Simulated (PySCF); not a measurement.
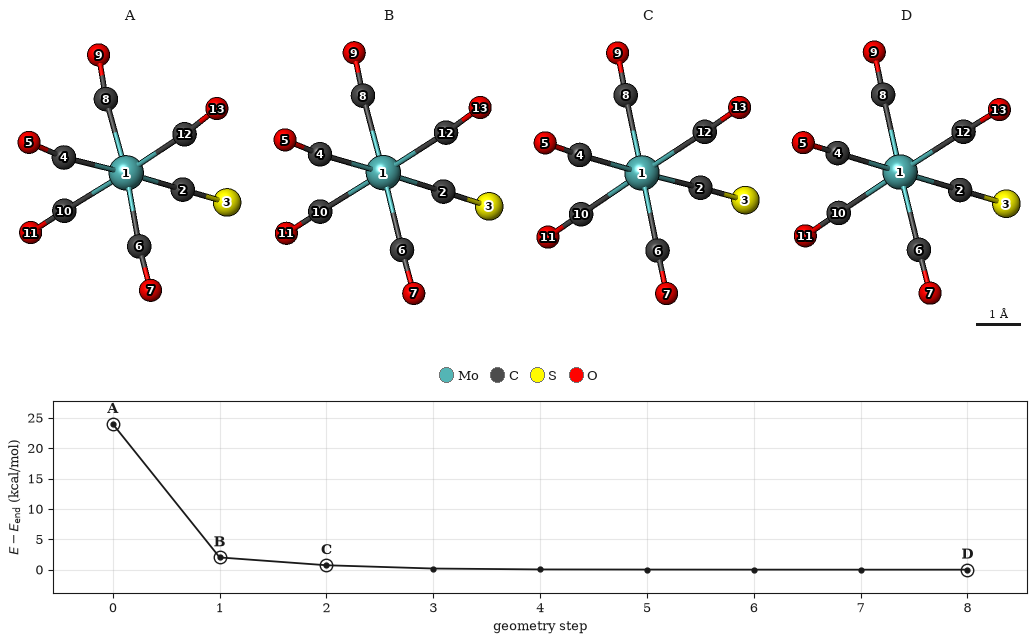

Frames of a relaxation of MoC$_{6}$SO$_{5}$, marked on the history of the run. A ball-and-stick model, seen from a free direction.

The start comes from GFN2-xTB. Its atoms were then displaced at random by about 0.03 Å.

Method: PBE0-D3(BJ)/def2-SVP geometry optimisation, gas phase (PySCF 2.14.0, density-fitted response routines). 

**What happens along the run?**

The atom that moves furthest after the best rigid fit is O13 (0.15 Å). Largest moves by element: O 0.15 Å, C 0.13 Å, Mo 0.09 Å, S 0.06 Å. Some distances before and after: Mo1–C12 1.900 → 2.056 Å, Mo1–C6 1.909 → 2.056 Å, Mo1–C4 2.008 → 2.086 Å, Mo1–C8 1.996 → 2.056 Å. Among the angles between lasting bonds that change: Mo1–C4–O5 172.7° → 179.9°, C8–Mo1–C10 85.6° → 90.0°, Mo1–C8–O9 174.5° → 179.0°. The energy falls by 24.0 kcal/mol in 8 geometry steps. From step 0 to 1: O7 moves most (0.13 Å), energy −22.0 kcal/mol. From step 1 to 2: S3 moves most (0.19 Å), energy −1.29 kcal/mol. From step 2 to 8: S and O atoms move most (0.12 Å), energy −0.73 kcal/mol.

Time and hardware: a run of the PBE0-D3(BJ)/def2-SVP geometry optimisation behind this (13 atoms in its input) needed 4.8 min of wall time on one thread of Arm Neoverse V1, with a peak memory of 1.1 GiB. The host was shared with other jobs, which can slow a run.
